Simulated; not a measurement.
# Simulated STM of Fe monolayer on Cr(110), started antiferromagnetic

What would an STM show on Fe monolayer on Cr(110), started antiferromagnetic at several biases?

Main program and level: unnamed code; plane-wave DFT, PBE, built-in PAW, in the first sound run; inputs show where later runs differ.

In doubt: warnings of the run leave room for a lower electronic state, so energies may not be the lowest and differences between runs may mislead.

## (1) The starting structure

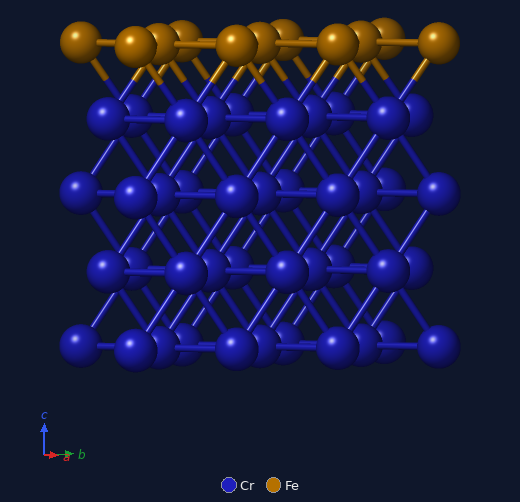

Start, viewed from the side, with the c axis up; chromium blue, iron orange. 1×3×1 cells are drawn. Some periodic images of atoms are drawn too.

The cell holds 10 atoms: 8 Cr and 2 Fe. Its edges and angles: a = 4.073 Å, b = 2.880 Å, c = 25.084 Å, α = 90.0°, β = 90.0°, γ = 90.0°. Vacuum lies along c.

## (2) Relaxing the slab

The structure is relaxed first, because levels and dipoles at a surface follow the positions of the outer atoms.

Contents of input.yaml:

```yaml
crystal:
  lattice:
    - [4.0729350596, 0.0, 0.0]
    - [0.0, 2.88, 0.0]
    - [0.0, 0.0, 25.084336568]
  atoms:
    - { symbol: Cr, position: [0.0, 0.0, 0.338856879] }
    - { symbol: Cr, position: [0.5, 0.5, 0.338856879] }
    - { symbol: Cr, position: [0.0, 0.5, 0.4200417062] }
    - { symbol: Cr, position: [0.5, 0.0, 0.4200417062] }
    - { symbol: Cr, position: [0.0, 0.0, 0.5012265334] }
    - { symbol: Cr, position: [0.5, 0.5, 0.5012265334] }
    - { symbol: Cr, position: [0.0, 0.5, 0.5824113606] }
    - { symbol: Cr, position: [0.5, 0.0, 0.5824113606] }
    - { symbol: Fe, position: [0.0, 0.0, 0.661143121], spin: 3.0 }
    - { symbol: Fe, position: [0.5, 0.5, 0.661143121], spin: -3.0 }
magnetization:
  spin_polarized: true
kpoints:
  mp_grid: { grid: [7, 10, 1] }
hamiltonian:
  xc: pbe
scf:
  occupations: { method: fermi_dirac, width: 0.1 }
  convergence: { dr2_threshold: 1.0e-08 }
efield:
  axis: 3
  dipole_correction: true
  ramp_position: 0.97
  ramp_width: 0.06
relax:
  f_tol: 0.015
  max_steps: 90
  constraints: [{ sites: [0, 1, 2, 3] }]
output:
  write_potential: true
  write_density: true
  volumetric_format: npy
```

Started as:

```bash
> dft run input.yaml --threads 8 --pin off --max-ram 12288MiB --backend cpu --events-out ev --progress --plain --runs-dir out
```

Numbers of over 12 decimals in the logs are rounded to 6 here.

Log:

```text
Engine: dft, aarch64-unknown-linux-gnu
Pseudopotentials: kind: paw
Pseudopotential: Cr, paw, valence charge 14, recommended cutoff 420 eV (normal), Cr.paw
Pseudopotential: Fe, paw, valence charge 16, recommended cutoff 420 eV (normal), Fe.paw
Functional definition: PBE
  parameter kappa = 0.804
  parameter beta = 0.066725
  exchange = pbe_x(kappa = kappa, mu = beta*pi^2/3)
  correlation = pbe_c(beta = beta)
Crystal: 10 atoms, lattice volume = 294.241 Å³
Basis set: ecut = 420 eV, 5775 PW (Γ), exchange–correlation on 60×40×360 points (8 copies of the dense FFT grid, shifted against one another)
Bands: 90, of which v1, the nominal top of the filled ones, is band 72 counted from 1 (71 counted from 0)
Symmetry: 4 space group operations
k-points: 24 of 70
Non-local potential: Cr, projectors of the file, l = 0: 3, l = 1: 2, l = 2: 3, l = 3: 1
Non-local potential: Fe, projectors of the file, l = 0: 3, l = 1: 2, l = 2: 3, l = 3: 1
PAW form: soft (Blöchl's): semilocal exchange-correlation on the pseudo side does not see the compensation charge
PAW one-centre angular grid: Cr, 590 points (default); XC on 64 Gauss nodes
PAW one-centre angular grid: Fe, 590 points (default); XC on 64 Gauss nodes
Initial density: superposition of atomic densities (neutral atoms: chi_scale 0, normalization atom)
Starting moments: Σ|m| = 6 μB on 2 of 10 sites
Initial wavefunctions: pseudopotential atomic-orbital guess
Functional: x = pbe(κ = 0.804, μ = 0.219515), c = pbe(β = 0.066725)
SCF iter   1: F=—  HF=-35995.496999 eV  |F-HF|=—  |Δ(HF+E_count)|=         —  Δρ=6.80e-2 (↑6.80e-2 ↓6.80e-2)  dr2=6.14e1  dr2_m=1.03e-1  M=-0.000 μB ∫|m|=5.816 μB  β_m=0.30  ethr=3.10e-3  p=-0.000 e·Å  D=-1.28e-6 V/Å  ΔV_dip=0.00 eV  dr2_dipole=3.87e0  V_vac-E_F(+/−)=6.78/6.78 eV  ⟨swp⟩=8.2  Hψ=19479  notcnv=0
Mixer restart at iter 1: flushing history
efield: sawtooth ramp at fractional position 0.9700 (set: `efield.ramp_position`, or a place that a band, a saddle search or an elastic batch's reference lends), width 0.0600; the density the first Hamiltonian is built on has a dipole p = -0.000 e·Å; the dipole correction subtracts the counter field D = -1.28e-6 V/Å, which shifts the + side's vacuum level by +0.00 eV against the − side's; the planar-averaged density in the ramp window peaks in size at 1.8e-5 e/Å³
preconditioner: auto → LDOS  [metal: Δε(μ)=0.007 eV  Ē_g=4.254 eV  σ=0.100 eV  W_gap=0.02  n_scr=66 (ndim 8)  ℏωp=17.3 eV  f_vac=0.531  D(μ)=12.44/eV (n_scr^D=106)]
spin=Collinear: LDOS preconditioning applied to the charge; magnetization (m = ρ↑ − ρ↓) channel mixes plain (no charge-response kernel on spin).
SCF iter   2: F=—  HF=-35978.477138 eV  |F-HF|=—  |Δ(HF+E_count)|=    1.70e1  Δρ=1.99e-2 (↑1.99e-2 ↓1.99e-2)  dr2=6.43e0  dr2_m=6.10e-2  M=-0.001 μB ∫|m|=5.830 μB  β_m=0.35  ethr=3.10e-3  p=0.020 e·Å  D=1.24e-2 V/Å  ΔV_dip=-0.31 eV  dr2_dipole=6.80e-1  V_vac-E_F(+/−)=5.93/6.24 eV  ⟨swp⟩=3.4  Hψ=11410  notcnv=0
density mixer auto → msr1: a metal under ldos (density of states about μ 2.96 of a free-electron gas's, 66 screened modes)
SCF iter   3: F=—  HF=-35977.655709 eV  |F-HF|=—  |Δ(HF+E_count)|=   8.21e-1  Δρ=9.33e-3 (↑9.32e-3 ↓9.33e-3)  dr2=4.76e-1  dr2_m=5.41e-2  M=-0.001 μB ∫|m|=5.799 μB  β_m=0.53  ethr=3.10e-3  p=0.031 e·Å  D=1.91e-2 V/Å  ΔV_dip=-0.48 eV  dr2_dipole=2.13e-2  V_vac-E_F(+/−)=5.27/5.75 eV  ⟨swp⟩=2.4  Hψ=7539  notcnv=0
SCF iter   4: F=—  HF=-35977.980930 eV  |F-HF|=—  |Δ(HF+E_count)|=   3.25e-1  Δρ=4.71e-3 (↑4.71e-3 ↓4.71e-3)  dr2=9.74e-2  dr2_m=4.15e-2  M=-0.000 μB ∫|m|=5.733 μB  β_m=0.77  ethr=3.30e-4  p=0.025 e·Å  D=1.53e-2 V/Å  ΔV_dip=-0.38 eV  dr2_dipole=2.34e-2  V_vac-E_F(+/−)=4.88/5.26 eV  ⟨swp⟩=5.2  Hψ=10401  notcnv=0
SCF iter   5: F=—  HF=-35978.163994 eV  |F-HF|=—  |Δ(HF+E_count)|=         —  Δρ=1.02e-2 (↑1.02e-2 ↓1.02e-2)  dr2=1.39e-1  dr2_m=2.66e-1  M=-0.000 μB ∫|m|=6.045 μB  β_m=0.77  ethr=6.76e-5  p=0.027 e·Å  D=1.68e-2 V/Å  ΔV_dip=-0.42 eV  dr2_dipole=6.39e-2  V_vac-E_F(+/−)=4.68/5.10 eV  ⟨swp⟩=2.5  Hψ=8904  notcnv=0
SCF iter   6: F=—  HF=-35978.180378 eV  |F-HF|=—  |Δ(HF+E_count)|=   1.64e-2  Δρ=8.27e-3 (↑8.27e-3 ↓8.27e-3)  dr2=6.38e-2  dr2_m=1.71e-1  M=0.000 μB ∫|m|=6.853 μB  β_m=0.88  ethr=6.76e-5  p=0.018 e·Å  D=1.14e-2 V/Å  ΔV_dip=-0.28 eV  dr2_dipole=2.32e-3  V_vac-E_F(+/−)=4.60/4.88 eV  ⟨swp⟩=3.2  Hψ=7126  notcnv=0
SCF iter   7: F=—  HF=-35978.222439 eV  |F-HF|=—  |Δ(HF+E_count)|=   4.21e-2  Δρ=9.42e-3 (↑9.42e-3 ↓9.40e-3)  dr2=2.39e-2  dr2_m=2.35e-1  M=0.000 μB ∫|m|=8.082 μB  β_m=0.94  ethr=4.43e-5  p=0.011 e·Å  D=6.78e-3 V/Å  ΔV_dip=-0.17 eV  dr2_dipole=2.07e-4  V_vac-E_F(+/−)=4.67/4.84 eV  ⟨swp⟩=3.1  Hψ=9677  notcnv=0
SCF iter   8: F=—  HF=-35978.253790 eV  |F-HF|=—  |Δ(HF+E_count)|=   3.14e-2  Δρ=9.91e-3 (↑9.90e-3 ↓9.91e-3)  dr2=1.54e-2  dr2_m=2.62e-1  M=0.000 μB ∫|m|=8.888 μB  β_m=0.67  ethr=1.66e-5  p=0.012 e·Å  D=7.45e-3 V/Å  ΔV_dip=-0.19 eV  dr2_dipole=4.20e-3  V_vac-E_F(+/−)=4.68/4.86 eV  ⟨swp⟩=3.3  Hψ=10070  notcnv=0
SCF iter   9: F=—  HF=-35978.300696 eV  |F-HF|=—  |Δ(HF+E_count)|=   4.69e-2  Δρ=1.04e-2 (↑1.04e-2 ↓1.04e-2)  dr2=1.49e-2  dr2_m=2.88e-1  M=0.000 μB ∫|m|=9.894 μB  β_m=0.11  ethr=1.07e-5  p=0.015 e·Å  D=9.27e-3 V/Å  ΔV_dip=-0.23 eV  dr2_dipole=4.72e-4  V_vac-E_F(+/−)=4.67/4.90 eV  ⟨swp⟩=3.3  Hψ=10543  notcnv=0
SCF iter  10: F=—  HF=-35978.275281 eV  |F-HF|=—  |Δ(HF+E_count)|=   2.54e-2  Δρ=1.03e-2 (↑1.03e-2 ↓1.03e-2)  dr2=6.49e-3  dr2_m=2.85e-1  M=0.000 μB ∫|m|=9.378 μB  β_m=0.53  ethr=1.03e-5  p=0.016 e·Å  D=9.82e-3 V/Å  ΔV_dip=-0.25 eV  dr2_dipole=2.43e-4  V_vac-E_F(+/−)=4.67/4.91 eV  ⟨swp⟩=2.6  Hψ=8599  notcnv=0
SCF iter  11: F=—  HF=-35978.144721 eV  |F-HF|=—  |Δ(HF+E_count)|=   1.31e-1  Δρ=5.77e-3 (↑5.77e-3 ↓5.77e-3)  dr2=7.40e-3  dr2_m=8.90e-2  M=0.000 μB ∫|m|=6.342 μB  β_m=1.00  ethr=4.51e-6  p=0.012 e·Å  D=7.13e-3 V/Å  ΔV_dip=-0.18 eV  dr2_dipole=1.59e-3  V_vac-E_F(+/−)=4.70/4.88 eV  ⟨swp⟩=4.5  Hψ=12269  notcnv=0
SCF iter  12: F=—  HF=-35978.134261 eV  |F-HF|=—  |Δ(HF+E_count)|=   1.05e-2  Δρ=4.46e-3 (↑4.41e-3 ↓4.46e-3)  dr2=5.28e-2  dr2_m=4.30e-2  M=-0.000 μB ∫|m|=6.672 μB  β_m=0.79  ethr=4.51e-6  p=0.012 e·Å  D=7.67e-3 V/Å  ΔV_dip=-0.19 eV  dr2_dipole=1.10e-4  V_vac-E_F(+/−)=4.70/4.89 eV  ⟨swp⟩=3.8  Hψ=11420  notcnv=0
[...]
SCF iter   6: F=—  HF=-35978.689503 eV  |F-HF|=—  |Δ(HF+E_count)|=   2.26e-8  Δρ=4.90e-6 (↑4.49e-6 ↓4.90e-6)  dr2=6.80e-8  dr2_m=4.83e-8  M=4.248 μB ∫|m|=14.168 μB  β_m=0.80  ethr=6.72e-10  p=0.011 e·Å  D=6.95e-3 V/Å  ΔV_dip=-0.17 eV  dr2_dipole=2.23e-9  V_vac-E_F(+/−)=4.68/4.85 eV  ⟨swp⟩=2.1  Hψ=7077  notcnv=0
SCF iter   7: F=—  HF=-35978.689503 eV  |F-HF|=—  |Δ(HF+E_count)|=   5.25e-9  Δρ=3.09e-6 (↑3.09e-6 ↓2.78e-6)  dr2=2.85e-8  dr2_m=1.92e-8  M=4.248 μB ∫|m|=14.168 μB  β_m=0.89  ethr=4.73e-11  p=0.011 e·Å  D=6.95e-3 V/Å  ΔV_dip=-0.17 eV  dr2_dipole=2.46e-9  V_vac-E_F(+/−)=4.68/4.85 eV  ⟨swp⟩=3.0  Hψ=9418  notcnv=0
SCF iter   8: F=—  HF=-35978.689503 eV  |F-HF|=—  |Δ(HF+E_count)|=   3.99e-9  Δρ=1.90e-6 (↑1.90e-6 ↓1.69e-6)  dr2=6.74e-9  dr2_m=7.09e-9  M=4.248 μB ∫|m|=14.168 μB  β_m=0.94  ethr=1.98e-11  p=0.011 e·Å  D=6.95e-3 V/Å  ΔV_dip=-0.17 eV  dr2_dipole=3.67e-10  V_vac-E_F(+/−)=4.68/4.85 eV  ⟨swp⟩=2.2  Hψ=8256  notcnv=0
SCF iter   9: F=—  HF=-35978.689503 eV  |F-HF|=—  |Δ(HF+E_count)|=   3.00e-9  Δρ=2.22e-6 (↑1.46e-6 ↓2.22e-6)  dr2=1.62e-8  dr2_m=5.65e-9  M=4.248 μB ∫|m|=14.169 μB  β_m=0.82  ethr=4.68e-12  p=0.011 e·Å  D=6.95e-3 V/Å  ΔV_dip=-0.17 eV  dr2_dipole=3.63e-10  V_vac-E_F(+/−)=4.68/4.85 eV  ⟨swp⟩=3.2  Hψ=10214  notcnv=0
SCF iter  10: F=—  HF=-35978.689503 eV  |F-HF|=—  |Δ(HF+E_count)|=   1.24e-9  Δρ=6.42e-7 (↑6.42e-7 ↓5.99e-7)  dr2=2.38e-9  dr2_m=5.84e-10  M=4.248 μB ∫|m|=14.169 μB  β_m=0.74  ethr=4.68e-12  p=0.011 e·Å  D=6.95e-3 V/Å  ΔV_dip=-0.17 eV  dr2_dipole=2.98e-11  V_vac-E_F(+/−)=4.68/4.85 eV  ⟨swp⟩=2.8  Hψ=9239  notcnv=0
SCF iter  11: F=-35978.689503 eV  HF=-35978.689503 eV  |F-HF|=3.66e-9  |Δ(HF+E_count)|=  1.46e-10  Δρ=7.01e-7 (↑3.62e-7 ↓7.01e-7)  dr2=3.65e-9  dr2_m=2.96e-10  M=4.248 μB ∫|m|=14.169 μB  ethr=1.65e-12  p=0.011 e·Å  D=6.95e-3 V/Å  ΔV_dip=-0.17 eV  dr2_dipole=3.98e-10  V_vac-E_F(+/−)=4.68/4.85 eV  ⟨swp⟩=6.2  Hψ=26445  notcnv=0
the starting moments were not kept: 1 of 2 ended reversed and 1 kept their direction, counting a site from 0.1 μB. The largest reversed, site 9 (counted from 0, in the order of the report's site_moments_mub), started with -3.0 μB and closes at +2.2e0 μB in its sphere. The starting moments cancel, and the net magnetisation is 4.3e0 μB in size, over 0.1 of its absolute magnetisation of 1.4e1 μB.
SCF 11 converged in 11 iterations: F = -35978.689503 eV  dr2 = 3.65e-9
relax step  11: F+E_penalty+E_count = -35978.68950257 eV  Δ(F+E_penalty+E_count) = -1.044e-5 eV  max|allowed force component| = 1.284e-3 eV/Å  Δτ_max = 0.0016 Å  (11 SCF iters, accepted)
NSCF: frozen V_eff on 24 k-points
the band table was solved once a step of the walk had ended and its energy, with any forces and stress, was formed, with the checks that follow a solve (17994 applications of the Hamiltonian). They found nothing against the state; the energy, forces and stress were not computed again (output.eigenvalues in the input reference)
WARN: The output density's exchange-correlation potential varies sharply where the density is thin. Do not read a vacuum level from v_tot or v_xc, or from such a field of the output density. On a cell that repeats whose density bears no net charge and no dipole along the vacuum's axis use v_es (v_loc + v_h of the components); under efield.dipole_correction with no amplitude use v_es + v_field, which holds any externa [...]
an SCF from ferrimagnetic starting moments (1.95, -1.94, -2.00, 2.00, 2.00, 2.00, 0.00, 0.00, 3.00, 3.00 Bohr magnetons, atom by atom) was not made, so that it is not known whether that order lies lower: the deck asks for what bars it, or types moments that do (magnetization.spin_polarized, in the input reference, names some of the keys), or the run goes by scf.lower_state_search: light, the default, which as a rule tries one only behind a close that has lost an order of both signs, or on which an open d or half-filled 4f shell of a PAW file has lost a moment that was set nearer to Hund's than to what is left; [rest of the remark cut]
SCF converged after 11 iterations
Magnetization: 4.2480 μB (74.1240 up, 69.8760 down)
Absolute magnetization: 14.1692 μB (∫|ρ↑−ρ↓|, with the PAW one-centre terms)
Spin contamination: 2.8455 ħ² per cell (⟨S²⟩ above its minimum at these occupations)
Per-site moments (μB) at R_I (Å): [(-1.826056, 1.028838), (1.824876, 1.028838), (1.091122, 1.022860), (-1.073178, 1.019770), (-0.778978, 1.014559), (0.834934, 1.019770), (0.472362, 1.003010), (-0.730900, 0.986791), (2.258577, 1.003010), (2.245822, 0.986791)]
Free energy (F): -35978.689503 eV
Harris-Foulkes:  -35978.689503 eV  (|F-HF|=3.66e-9)
Internal energy: -35978.364265 eV  (E = F + TS)
E sigma→0 (E₀):  -35978.526884 eV
Entropy (-TS):   -0.325238 eV (-32.524 meV/atom)
Fermi energy:    4.791949 eV
Dipole field:    D = 0.006931 V/Å  (p = 0.011270 e·Å, saw-weighted, corrected)
Work function:   Φ+ = 4.6793 eV   Φ− = 4.8532 eV
Levels:          The Fermi level and band energies are counted from a zero that moves with the ramp; work functions are not
--- Per-component energies (eV) ---
  E_band       = -3645.086941
  E_kinetic    = 3439.568721
  E_local      = -256460.358141  (includes V_loc(G=0)·N_el)
  E_nonlocal   = 1076.368139
  E_hartree    = 126273.872826
  E_xc         = -1349.459128
  E_vxc        = -1723.771919  (∫ρ·V_xc dr)
  E_paw        = -12299.237909  (= ΣΔE_a)
  E_vpaw       = -2524.545523  (= ΣTr[D̂ρ^β])
  E_aug_tail   = 0.004491  (compensation charges beyond the density's cutoff)
  E_efield     = 0.000039  (sawtooth field / dipole correction)
  E_vefield    = -0.093191  (∫n·V_field dr)
  E_ewald      = 103340.876698
  E_smearing   = -0.325238  (= −TS)
  E_closure    = 0.000000  (closes the sum)
  Σ components = -35978.689503   (vs F -35978.689503, Δ=0.00e0)
--- Forces (eV/Å), atoms counted from 1 ---
  atom   1  Cr     0.00000000     0.00000000     0.30181546
  atom   2  Cr     0.00000000     0.00000000     0.27300693
  atom   3  Cr     0.00000000     0.00000000    -0.29235680
  atom   4  Cr     0.00000000     0.00000000    -0.28229495
  atom   5  Cr     0.00000000     0.00000000    -0.00077536
  atom   6  Cr     0.00000000     0.00000000     0.00034337
  atom   7  Cr     0.00000000     0.00000000    -0.00030804
  atom   8  Cr     0.00000000     0.00000000     0.00128430
  atom   9  Fe     0.00000000     0.00000000    -0.00026036
  atom  10  Fe     0.00000000     0.00000000    -0.00044359
  max |Σ_I F_I| component: 1.10e-5 eV/Å
--- Band table (eV; the first three rows and the last of 48) ---
  k-point 0 ↑: bands = [... 68 lower, 3.9718, 4.1145, 4.1820, 4.8176, 4.8872, 4.8918, 4.9460, 5.4670, ... 14 higher]
  k-point 1 ↑: bands = [... 68 lower, 3.8801, 4.0505, 4.2477, 4.3576, 4.7073, 4.8990, 5.1186, 5.2870, ... 14 higher]
  k-point 2 ↑: bands = [... 68 lower, 3.7199, 3.8204, 4.0338, 4.1024, 4.5486, 4.7084, 5.0098, 5.2943, ... 14 higher]
  k-point 23 ↓: bands = [... 68 lower, 5.4545, 5.6371, 5.6675, 5.7300, 5.7992, 5.8337, 5.8796, 5.8994, ... 14 higher]
--- Relaxed structure (11 steps of the walk, 11 accepted, 0 SCFs on fresh bases) ---
  F+E_penalty+E_count = -35978.68950257 eV   max|allowed force component| = 1.284e-3 eV/Å
  atoms:
    - { symbol: Cr, position: [0.0, 0.0, 0.338857] }
    - { symbol: Cr, position: [0.500000, 0.500000, 0.338857] }
    - { symbol: Cr, position: [0.0, 0.500000, 0.420042] }
    - { symbol: Cr, position: [0.500000, 0.0, 0.420042] }
    - { symbol: Cr, position: [0.0, 0.0, 0.500518] }
    - { symbol: Cr, position: [0.500000, 0.500000, 0.500151] }
    - { symbol: Cr, position: [0.0, 0.500000, 0.580007] }
    - { symbol: Cr, position: [0.500000, 0.0, 0.580320] }
    - { symbol: Fe, position: [0.0, 0.0, 0.658114] }
    - { symbol: Fe, position: [0.500000, 0.500000, 0.656473] }
```

It took 27 min on 8 threads of Arm Neoverse N1, shared host; peak memory 3.7 GiB.

The steps of the relaxation:

| step | energy less that of the first step (eV) | largest force component (eV/Å) |
| --- | --- | --- |
| 1 | 0.0000 | 0.5351 |
| 2 | -0.0501 | 0.3375 |
| 3 | -0.0745 | 0.0512 |
| 4 | -0.0751 | 0.0127 |
| 5 | -0.0808 | 0.2500 |
| 6 | -0.4477 | 0.5807 |
| 7 | -0.4619 | 0.4344 |
| 8 | -0.4804 | 0.0441 |
| 9 | -0.4806 | 0.0104 |
| 10 | -0.4806 | 0.0062 |
| 11 | -0.4807 | 0.0013 |

Forces are held to the 4 operations that the run works with; a distortion that breaks them can't arise in this run.

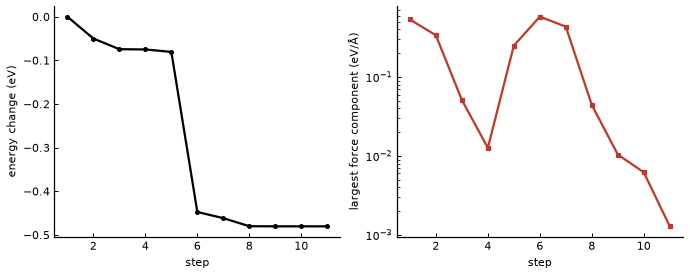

Energy and largest force along the relaxation.

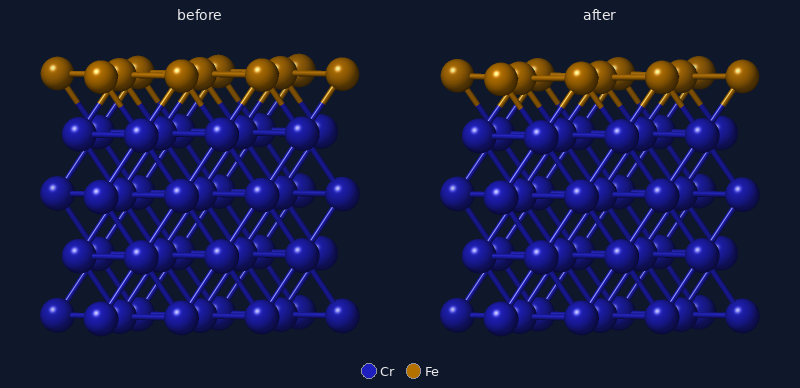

The structure before and after the relaxation, drawn at the same scale.

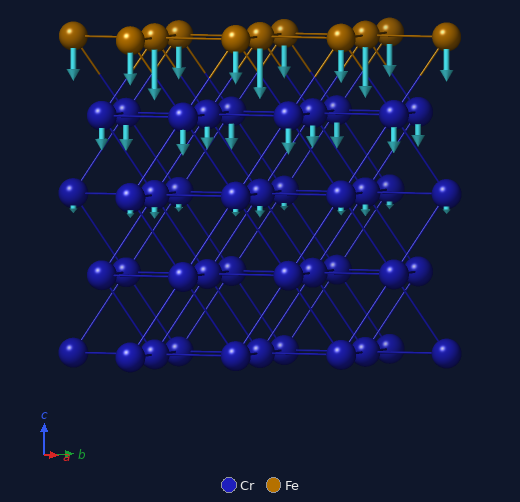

Displacements in the relaxation, exaggerated; the longest in the cell stands for 0.12 Å. 1×3×1 cells are drawn. Some periodic images of atoms are drawn too.

The atoms that moved most (Å):

| atom | dx | dy | dz | length |
| --- | --- | --- | --- | --- |
| Fe10 | 0.000 | 0.000 | -0.117 | 0.117 |
| Fe9 | 0.000 | 0.000 | -0.076 | 0.076 |
| Cr7 | 0.000 | 0.000 | -0.060 | 0.060 |
| Cr8 | 0.000 | 0.000 | -0.052 | 0.052 |
| Cr6 | 0.000 | 0.000 | -0.027 | 0.027 |
| Cr5 | 0.000 | 0.000 | -0.018 | 0.018 |

This step gave:

| Quantity | Value |
| --- | --- |
| energy at zero smearing | -35978.5269 eV |
| total moment | 4.248 μB |
| work function, upper face | 4.679 eV |
| work function, lower face | 4.853 eV |
| dipole along the normal | 0.01127 e·Å |
| step between the vacuum levels | -0.1739 eV |

Site moment by atom:

| atom | site moment (μB) |
| --- | --- |
| Cr1 | -1.83 |
| Cr2 | 1.82 |
| Cr3 | 1.09 |
| Cr4 | -1.07 |
| Cr5 | -0.78 |
| Cr6 | 0.83 |
| Cr7 | 0.47 |
| Cr8 | -0.73 |
| Fe9 | 2.26 |
| Fe10 | 2.25 |

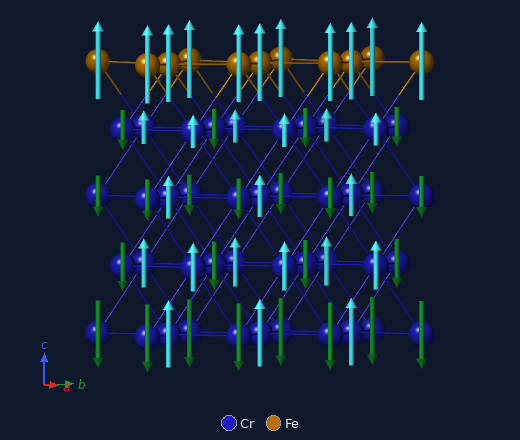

Site moment as arrows, the longest 2.26 μB. Up and down stand for the sign. Arrows give size and sign along the axis of quantisation, drawn up and down the page. Each arrow also spans its atom, so small moments look longer than they are. The two directions have two colours. 1×3×1 cells are drawn. Some periodic images of atoms are drawn too.

The relaxation took 11 steps and lowered the energy by 0.48 eV; the largest force on the free atoms ends at 0.0013 eV/Å.

The work function of the upper face is 4.68 eV.

(Continued in part 2 of 4.)

[Logs are printed without paths, hosts, clocks, repeated set-up lines and the standing remarks that a program may print on its own settings, such as how far it seeks lower states.]

[Hosts, paths, dates, database ids (printed as entryN), source tags and the programs' standing remarks are cut or masked in the printed files.]
